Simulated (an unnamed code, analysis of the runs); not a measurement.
# From contact to tunnelling in a linear Pd-S chain, part 3 of 4

Wanted: the passage from contact to tunnelling in a linear Pd-S chain.

unnamed code; DFT PBE, plane waves, PAW; relaxation of a chain's period (the session's first sound run).

So far, conductance of the junction (G₀): step 4 (transmission between the leads, stretch of the bond -0.2 Å) 2.12; step 5 (stretch of the bond 0.3 Å) 1.98.

### 6. Landauer integrals

This step: Landauer integrals over the computed T(E), interpolated linearly between its energies (analysis of the runs above).

Conductance and thermopower are moments of T(E) over the thermal window; sliding the window along E stands for a gate that leaves T(E) rigid.

This step gave:

```
conductance at 300 K, interpolated from T(E) : 1.948 G₀
thermopower at 300 K                         : 13.45 μV/K
Lorenz number over L0                        : 1.105
```

T(E) held rigid; rough near sharp steps of T(E). The conductance at 300 K by shift of the leads' level:

| shift of the leads' level (eV) | conductance at 300 K (G₀) |
| --- | --- |
| -1.6 | 1.56 |
| -1.4 | 2.26 |
| -1.2 | 2.36 |
| -1.0 | 2.40 |
| -0.8 | 2.43 |
| -0.6 | 2.47 |
| -0.4 | 2.51 |
| -0.2 | 2.64 |
| 0.0 | 1.95 |
| 0.2 | 1.83 |
| 0.4 | 1.76 |
| 0.6 | 1.64 |
| 0.8 | 1.49 |
| 1.0 | 1.05 |

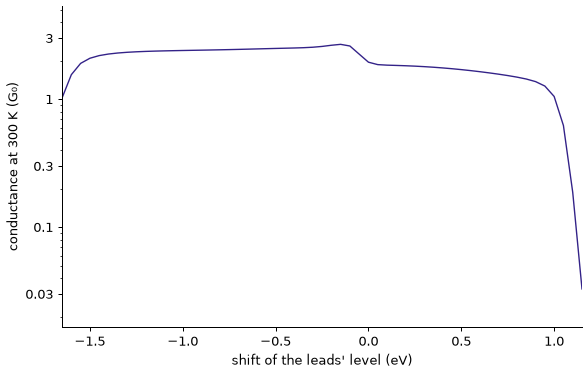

Conductance at 300 K, plotted against shift of the leads' level.

T(E) held rigid; rough near sharp steps of T(E). The thermopower at 300 K by shift of the leads' level:

| shift of the leads' level (eV) | thermopower at 300 K (μV/K) |
| --- | --- |
| -1.6 | -41.8 |
| -1.4 | -3.42 |
| -1.2 | -0.893 |
| -1.0 | -0.455 |
| -0.8 | -0.507 |
| -0.6 | -0.638 |
| -0.4 | -0.683 |
| -0.2 | -2.65 |
| 0.0 | 13.5 |
| 0.2 | 0.952 |
| 0.4 | 1.96 |
| 0.6 | 2.99 |
| 0.8 | 4.58 |
| 1.0 | 43.6 |

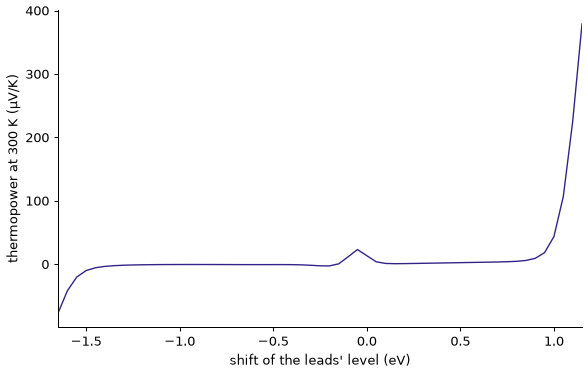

Thermopower at 300 K against shift of the leads' level.

The two levels move by half the bias each and T(E) is held rigid. The current from the zero-bias T(E) by bias:

| bias (V) | current from the zero-bias T(E) (μA) |
| --- | --- |
| 0.000 | 0 |
| 0.100 | 15.4 |
| 0.200 | 32.1 |
| 0.300 | 49.5 |
| 0.400 | 66.9 |
| 0.500 | 84.1 |
| 0.600 | 101 |
| 0.700 | 118 |
| 0.800 | 134 |
| 0.900 | 151 |
| 1.000 | 167 |
| 1.100 | 183 |
| 1.200 | 199 |
| 1.300 | 215 |
| 1.400 | 231 |
| 1.500 | 246 |
| 1.600 | 262 |
| 1.700 | 277 |
| 1.800 | 292 |
| 1.900 | 306 |
| 2.000 | 320 |

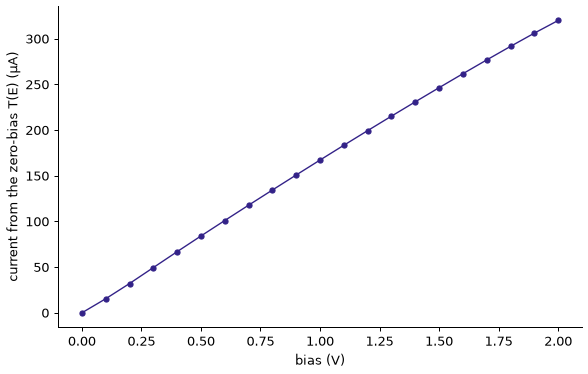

Current from the zero-bias T(E) against bias.

By hand, Mott's formula: S = −(π²k²T/3e) d ln T/dE, and π²k²T/3e = 7.33 μV/K × eV at 300 K. The computed T is 2.80 at -0.075 eV and 1.85 at +0.065 eV, so d ln T/dE ≈ -2.97 per eV and S ≈ 21.8 μV/K, against 13.5 from the integrals. The two differ since ln T is not straight over the thermal window.

The thermopower is 13.5 μV/K. The Lorenz ratio is 1.11, where the Wiedemann-Franz law gives 1. Moving the level by up to 0.1 eV either way gives 1.2 to 23 μV/K.

### 7. The open system, stretch of the bond 0.7 Å

This step: DFT PBE, plane waves, PAW; transmission of a junction in a chain (unnamed code).

The bond is now opened by 0.7 Å, the other bonds kept.

The cell differs from the one that the last finished run ended in (c 26.033 → 26.433 Å).

input.yaml

```yaml
crystal:
  lattice:
    - [7.5, 0.0, 0.0]
    - [0.0, 7.5, 0.0]
    - [0.0, 0.0, 26.4325840998]
  atoms:
    - { symbol: Pd, position: [0.5, 0.5, 0.0] }
    - { symbol: S, position: [0.5, 0.5, 0.081126461] }
    - { symbol: Pd, position: [0.5, 0.5, 0.162252922] }
    - { symbol: S, position: [0.5, 0.5, 0.243379384] }
    - { symbol: Pd, position: [0.5, 0.5, 0.324505845] }
    - { symbol: S, position: [0.5, 0.5, 0.405632306] }
    - { symbol: Pd, position: [0.5, 0.5, 0.513241233] }
    - { symbol: S, position: [0.5, 0.5, 0.594367694] }
    - { symbol: Pd, position: [0.5, 0.5, 0.675494155] }
    - { symbol: S, position: [0.5, 0.5, 0.756620616] }
    - { symbol: Pd, position: [0.5, 0.5, 0.837747078] }
    - { symbol: S, position: [0.5, 0.5, 0.918873539] }
kpoints:
  mp_grid: { grid: [1, 1, 5] }
scf:
  occupations: { method: fermi_dirac, width: 0.05 }
hamiltonian:
  xc: pbe
output:
  transmission:
    e_range: [-2, 2]
    de: 0.035
    kmesh: [1, 1]
    reduced_basis: true
    leads: [[10, 0]]
  dos: { projected: true, e_range: [-4, 3] }
  write_potential: true
  write_density: true
  volumetric_format: npy
```

On the command line:

```
dft run input.yaml --threads 4 --pin off --max-ram 8192MiB --backend cpu --events-out ev --progress --plain --runs-dir out
```

Numbers of over 12 decimals in the logs are rounded to 6 here.

The log of the run:

```text
[...]
Crystal: 12 atoms, lattice volume = 1486.833 Å³
Basis set: ecut = 420 eV, 29089 PW (Γ)
Bands: 87, of which v1, the nominal top of the filled ones, is band 72 counted from 1 (71 counted from 0)
Symmetry: 8 space group operations
[...]
k-points: 3 of 5 (time reversal used)
[...]
basis      : 497 plane waves across, 34 finite elements along
  points     : 1, standing for a mesh of 1 x 1
[...]
filled         : 58.8 meV over the level at which it is neutral
    channels       : 2.000000e0 a spin
[...]
junction   : crystal 0 to crystal 0, 1.77 to 23.91 Å
    transmission   : 1.167653e0 a spin
[...]
conductance    : 1.6538e14 S/m² at 300 K (1.6691e14 on every other energy)
[...]
resistance     : 2.5353e-3 Ω µm² beyond half of each lead's own
[key lines of the parts left out:]
SCF converged after 12 iterations
Free energy (F): -47240.034653 eV
Fermi energy:    -3.582939 eV
```

Elapsed: 33 s, on 4 threads of Intel Xeon Platinum 8488C (Sapphire Rapids), shared host; peak memory 2 GiB.

Transmission, one spin against energy, zero at the Fermi level:

| energy (eV) | transmission, one spin |
| --- | --- |
| -2.0000 | 0 |
| -1.7550 | 0 |
| -1.5100 | 0.745 |
| -1.2650 | 0.926 |
| -0.9850 | 0.994 |
| -0.7400 | 1.06 |
| -0.4950 | 1.23 |
| -0.2500 | 1.46 |
| -0.0750 | 1.77 |
| -0.0050 | 1.17 |
| 0.2400 | 1.05 |
| 0.4850 | 0.796 |
| 0.7650 | 0.558 |
| 1.0100 | 0.267 |
| 1.2550 | 0 |
| 1.5000 | 0 |
| 1.7450 | 0 |

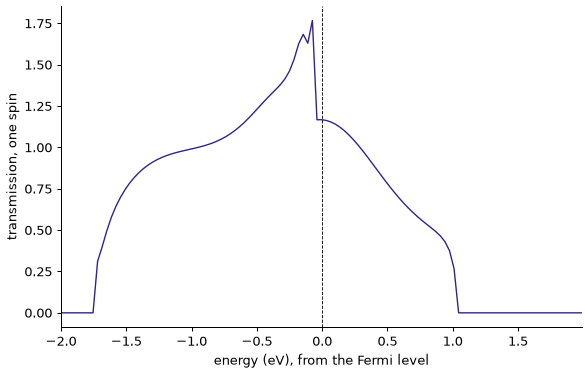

Transmission, one spin, plotted against energy.

The conductance is 1.20 G₀, with 2 channels a spin open in the lead. The conductance is 0.61 times that of the last run that gave one. The lead's Hamiltonian steps by 59.7 meV, which the program calls too much for a lead. The largest term of the program's error estimate is 23 %.

### 8. The open system, stretch of the bond 1.2 Å

The bond is now opened by 1.2 Å, the other bonds kept.

The cell differs from the one that the last finished run ended in (c 26.433 → 26.933 Å).

input.yaml, the sections that differ from step 7:

```yaml
crystal:
  lattice:
    - [7.5, 0.0, 0.0]
    - [0.0, 7.5, 0.0]
    - [0.0, 0.0, 26.9325840998]
  atoms:
    - { symbol: Pd, position: [0.5, 0.5, 0.0] }
    - { symbol: S, position: [0.5, 0.5, 0.079620359] }
    - { symbol: Pd, position: [0.5, 0.5, 0.159240718] }
    - { symbol: S, position: [0.5, 0.5, 0.238861076] }
    - { symbol: Pd, position: [0.5, 0.5, 0.318481435] }
    - { symbol: S, position: [0.5, 0.5, 0.398101794] }
    - { symbol: Pd, position: [0.5, 0.5, 0.522277847] }
    - { symbol: S, position: [0.5, 0.5, 0.601898206] }
    - { symbol: Pd, position: [0.5, 0.5, 0.681518565] }
    - { symbol: S, position: [0.5, 0.5, 0.761138924] }
    - { symbol: Pd, position: [0.5, 0.5, 0.840759282] }
    - { symbol: S, position: [0.5, 0.5, 0.920379641] }
# kpoints, scf, hamiltonian, output: as in step 7
```

The log of the run:

```text
[...]
Crystal: 12 atoms, lattice volume = 1514.958 Å³
Basis set: ecut = 420 eV, 29643 PW (Γ)
Bands: 87, of which v1, the nominal top of the filled ones, is band 72 counted from 1 (71 counted from 0)
Symmetry: 8 space group operations
[...]
k-points: 3 of 5 (time reversal used)
[...]
filled         : 68.9 meV over the level at which it is neutral
    channels       : 2.000000e0 a spin
[...]
junction   : crystal 0 to crystal 0, 2.52 to 25.16 Å
    transmission   : 3.504645e-1 a spin
[...]
conductance    : 4.8167e13 S/m² at 300 K (4.8691e13 on every other energy)
[...]
resistance     : 1.7199e-2 Ω µm² beyond half of each lead's own
[key lines of the parts left out:]
SCF converged after 14 iterations
Free energy (F): -47239.465025 eV
Fermi energy:    -3.590258 eV
```

The job ended after 39 s (4 threads; peak memory 2.1 GiB).

Table of transmission, one spin by energy, zero at the Fermi level:

| energy (eV) | transmission, one spin |
| --- | --- |
| -2.000 | 0 |
| -1.510 | 0.201 |
| -0.985 | 0.229 |
| -0.495 | 0.323 |
| -0.215 | 0.479 |
| -0.005 | 0.350 |
| 0.485 | 0.202 |
| 1.010 | 0.0310 |
| 1.500 | 0 |

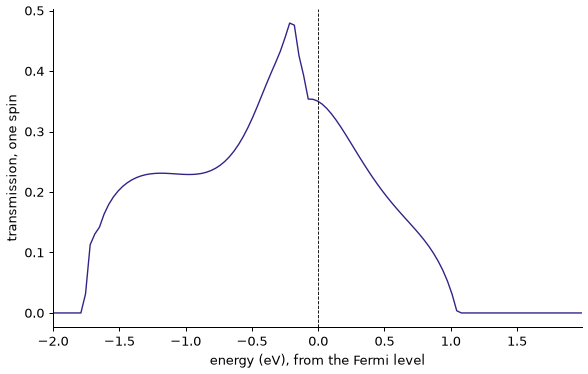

Transmission, one spin, plotted against energy.

The conductance is 0.350 G₀, with 2 channels a spin open in the lead. The conductance is 0.29 times that of the last run that gave one. The lead's Hamiltonian steps by 84.6 meV, which the program calls too much for a lead. The largest term of the program's error estimate is 8 %.

### 9. The open system, stretch of the bond 1.8 Å

The bond is now opened by 1.8 Å, the other bonds kept.

The cell differs from the one that the last finished run ended in (c 26.933 → 27.533 Å).

input.yaml

```yaml
crystal:
  lattice:
    - [7.5, 0.0, 0.0]
    - [0.0, 7.5, 0.0]
    - [0.0, 0.0, 27.5325840998]
  atoms:
    - { symbol: Pd, position: [0.5, 0.5, 0.0] }
    - { symbol: S, position: [0.5, 0.5, 0.077885243] }
    - { symbol: Pd, position: [0.5, 0.5, 0.155770486] }
    - { symbol: S, position: [0.5, 0.5, 0.23365573] }
    - { symbol: Pd, position: [0.5, 0.5, 0.311540973] }
    - { symbol: S, position: [0.5, 0.5, 0.389426216] }
    - { symbol: Pd, position: [0.5, 0.5, 0.532688541] }
    - { symbol: S, position: [0.5, 0.5, 0.610573784] }
    - { symbol: Pd, position: [0.5, 0.5, 0.688459027] }
    - { symbol: S, position: [0.5, 0.5, 0.76634427] }
    - { symbol: Pd, position: [0.5, 0.5, 0.844229514] }
    - { symbol: S, position: [0.5, 0.5, 0.922114757] }
kpoints:
  mp_grid: { grid: [1, 1, 5] }
scf:
  occupations: { method: fermi_dirac, width: 0.05 }
hamiltonian:
  xc: pbe
output:
  transmission:
    e_range: [-2, 2]
    de: 0.035
    kmesh: [1, 1]
    reduced_basis: true
    leads: [[10, 0]]
  dos: { projected: true, e_range: [-4, 3] }
  write_potential: true
  write_density: true
  volumetric_format: npy
  elf: true
```

The log of the run:

```text
[...]
Crystal: 12 atoms, lattice volume = 1548.708 Å³
Basis set: ecut = 420 eV, 30317 PW (Γ)
Bands: 87, of which v1, the nominal top of the filled ones, is band 72 counted from 1 (71 counted from 0)
Symmetry: 8 space group operations
[...]
k-points: 3 of 5 (time reversal used)
[...]
basis      : 497 plane waves across, 35 finite elements along
  points     : 1, standing for a mesh of 1 x 1
[...]
filled         : 82.7 meV over the level at which it is neutral
    channels       : 2.000000e0 a spin
[...]
junction   : crystal 0 to crystal 0, 1.77 to 25.01 Å
    transmission   : 6.180876e-2 a spin
[...]
conductance    : 8.4418e12 S/m² at 300 K (8.5362e12 on every other energy)
[...]
resistance     : 1.1488e-1 Ω µm² beyond half of each lead's own
[key lines of the parts left out:]
SCF converged after 15 iterations
Free energy (F): -47239.162065 eV
Fermi energy:    -3.606324 eV
```

Elapsed: 41 s, on 4 threads; peak memory 2.1 GiB; 2.5 min of CPU time.

Transmission, one spin against energy, zero at the Fermi level:

| energy (eV) | transmission, one spin |
| --- | --- |
| -2.000 | 0 |
| -1.790 | 0 |
| -1.615 | 0.0302 |
| -1.405 | 0.0363 |
| -1.195 | 0.0380 |
| -0.985 | 0.0365 |
| -0.810 | 0.0356 |
| -0.600 | 0.0394 |
| -0.390 | 0.0523 |
| -0.215 | 0.0571 |
| -0.005 | 0.0618 |
| 0.205 | 0.0521 |
| 0.415 | 0.0365 |
| 0.590 | 0.0271 |
| 0.800 | 0.0213 |
| 1.010 | 0.00112 |
| 1.185 | 0 |
| 1.395 | 0 |
| 1.605 | 0 |
| 1.815 | 0 |

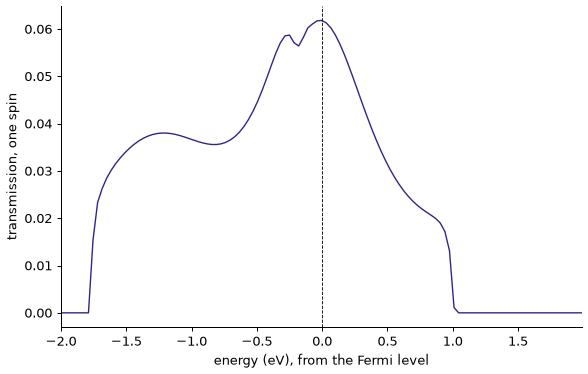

Transmission, one spin, plotted against energy.

The conductance is 0.0613 G₀, with 2 channels a spin open in the lead. The conductance is 0.18 times that of the last run that gave one. The lead's Hamiltonian steps by 84.3 meV, which the program calls too much for a lead.

### 10. Landauer integrals

This step: Landauer integrals over the computed T(E), interpolated linearly between its energies (analysis of the runs above).

Numbers from this step:

```
conductance at 300 K, interpolated from T(E) : 0.06124 G₀
thermopower at 300 K                         : 0.9616 μV/K
Lorenz number over L0                        : 0.9764
```

T(E) held rigid; rough near sharp steps of T(E). The conductance at 300 K by shift of the leads' level:

| shift of the leads' level (eV) | conductance at 300 K (G₀) |
| --- | --- |
| -1.50 | 0.0340 |
| -1.25 | 0.0379 |
| -1.00 | 0.0367 |
| -0.75 | 0.0361 |
| -0.50 | 0.0446 |
| -0.25 | 0.0578 |
| 0.00 | 0.0612 |
| 0.25 | 0.0486 |
| 0.50 | 0.0316 |
| 0.75 | 0.0223 |
| 1.00 | 0.00679 |

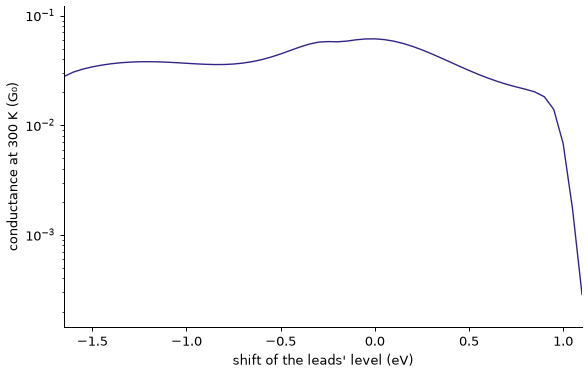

Conductance at 300 K against shift of the leads' level.

T(E) held rigid; rough near sharp steps of T(E). Table of thermopower at 300 K by shift of the leads' level:

| shift of the leads' level (eV) | thermopower at 300 K (μV/K) |
| --- | --- |
| -1.50 | -6.08 |
| -1.25 | -0.664 |
| -1.00 | 1.74 |
| -0.75 | -2.16 |
| -0.50 | -9.93 |
| -0.25 | -0.424 |
| 0.00 | 0.962 |
| 0.25 | 11.2 |
| 0.50 | 12.5 |
| 0.75 | 7.65 |
| 1.00 | 138 |

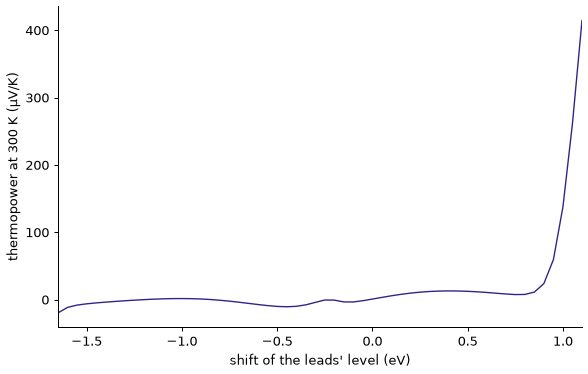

Thermopower at 300 K, plotted against shift of the leads' level.

The two levels move by half the bias each and T(E) is held rigid. Table of current from the zero-bias T(E) by bias:

| bias (V) | current from the zero-bias T(E) (μA) |
| --- | --- |
| 0.000 | 0 |
| 0.100 | 0.473 |
| 0.200 | 0.938 |
| 0.300 | 1.39 |
| 0.400 | 1.82 |
| 0.500 | 2.24 |
| 0.600 | 2.65 |
| 0.700 | 3.03 |
| 0.800 | 3.39 |
| 0.900 | 3.72 |
| 1.000 | 4.03 |
| 1.100 | 4.31 |
| 1.200 | 4.58 |
| 1.300 | 4.83 |
| 1.400 | 5.07 |
| 1.500 | 5.30 |
| 1.600 | 5.52 |
| 1.700 | 5.74 |
| 1.800 | 5.95 |
| 1.900 | 6.15 |
| 2.000 | 6.34 |

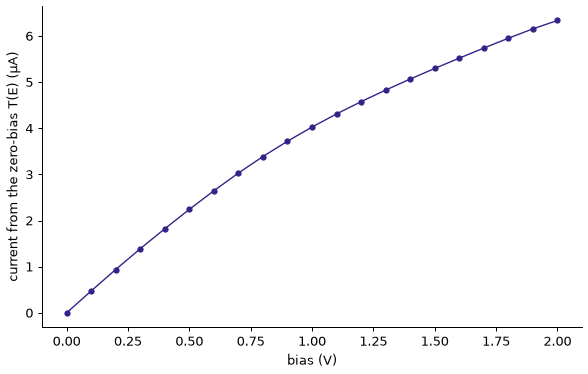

Current from the zero-bias T(E) against bias.

The thermopower is 0.962 μV/K. The Lorenz ratio is 0.98, where the Wiedemann-Franz law gives 1. Moving the level by up to 0.1 eV either way gives -3.3 to 5.9 μV/K.

### 11. The open system, stretch of the bond 2.5 Å

This step: DFT PBE, plane waves, PAW; transmission of a junction in a chain (unnamed code).

The bond is now opened by 2.5 Å, the other bonds kept.

The cell differs from the one that the last finished run ended in (c 27.533 → 28.233 Å).

input.yaml

```yaml
crystal:
  lattice:
    - [7.5, 0.0, 0.0]
    - [0.0, 7.5, 0.0]
    - [0.0, 0.0, 28.2325840998]
  atoms:
    - { symbol: Pd, position: [0.5, 0.5, 0.0] }
    - { symbol: S, position: [0.5, 0.5, 0.075954153] }
    - { symbol: Pd, position: [0.5, 0.5, 0.151908306] }
    - { symbol: S, position: [0.5, 0.5, 0.227862459] }
    - { symbol: Pd, position: [0.5, 0.5, 0.303816611] }
    - { symbol: S, position: [0.5, 0.5, 0.379770764] }
    - { symbol: Pd, position: [0.5, 0.5, 0.544275083] }
    - { symbol: S, position: [0.5, 0.5, 0.620229236] }
    - { symbol: Pd, position: [0.5, 0.5, 0.696183389] }
    - { symbol: S, position: [0.5, 0.5, 0.772137541] }
    - { symbol: Pd, position: [0.5, 0.5, 0.848091694] }
    - { symbol: S, position: [0.5, 0.5, 0.924045847] }
kpoints:
  mp_grid: { grid: [1, 1, 5] }
scf:
  occupations: { method: fermi_dirac, width: 0.05 }
hamiltonian:
  xc: pbe
output:
  transmission:
    e_range: [-2, 2]
    de: 0.035
    kmesh: [1, 1]
    reduced_basis: true
    leads: [[10, 0]]
  dos: { projected: true, e_range: [-4, 3] }
  write_potential: true
  write_density: true
  volumetric_format: npy
```

The log of the run:

```text
[...]
Crystal: 12 atoms, lattice volume = 1588.083 Å³
Basis set: ecut = 420 eV, 31079 PW (Γ)
Bands: 87, of which v1, the nominal top of the filled ones, is band 72 counted from 1 (71 counted from 0)
Symmetry: 8 space group operations
[...]
k-points: 3 of 5 (time reversal used)
[...]
basis      : 497 plane waves across, 36 finite elements along
  points     : 1, standing for a mesh of 1 x 1
[...]
filled         : 77.3 meV over the level at which it is neutral
    channels       : 2.000000e0 a spin
[...]
junction   : crystal 0 to crystal 0, 2.52 to 26.46 Å
    transmission   : 7.232898e-3 a spin
[...]
conductance    : 9.9866e11 S/m² at 300 K (1.0095e12 on every other energy)
[...]
resistance     : 9.9777e-1 Ω µm² beyond half of each lead's own
[key lines of the parts left out:]
SCF converged after 15 iterations
Free energy (F): -47239.034631 eV
Fermi energy:    -3.634322 eV
```

Elapsed: 35 s, on 4 threads; peak memory 2.1 GiB; 2.1 min of CPU time.

The transmission, one spin by energy, zero at the Fermi level:

| energy (eV) | transmission, one spin |
| --- | --- |
| -2.0000 | 0 |
| -1.7550 | 0.00199 |
| -1.5100 | 0.00434 |
| -1.3350 | 0.00461 |
| -1.2650 | 0.00460 |
| -0.9850 | 0.00405 |
| -0.7400 | 0.00370 |
| -0.4950 | 0.00435 |
| -0.2500 | 0.00853 |
| -0.2150 | 0.0108 |
| -0.0050 | 0.00723 |
| 0.2400 | 0.00602 |
| 0.4850 | 0.00438 |
| 0.7650 | 0.00302 |
| 1.0100 | 6.6e-4 |
| 1.2550 | 0 |
| 1.5000 | 0 |
| 1.7450 | 0 |

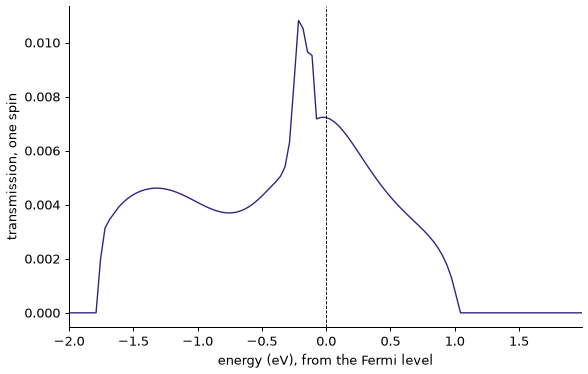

Transmission, one spin, plotted against energy.

The conductance is 0.00725 G₀, with 2 channels a spin open in the lead. The conductance is 0.12 times that of the last run that gave one. The lead's Hamiltonian steps by 85.9 meV, which the program calls too much for a lead. The largest term of the program's error estimate is 11 %.

[end of part 3 of 4]

[Logs are printed without paths, hosts, clocks, repeated set-up lines and the standing remarks that a program may print on its own settings, such as how far it seeks lower states.]

[Hosts, paths, dates, database ids (printed as entryN), source tags and the programs' standing remarks are cut or masked in the printed files.]
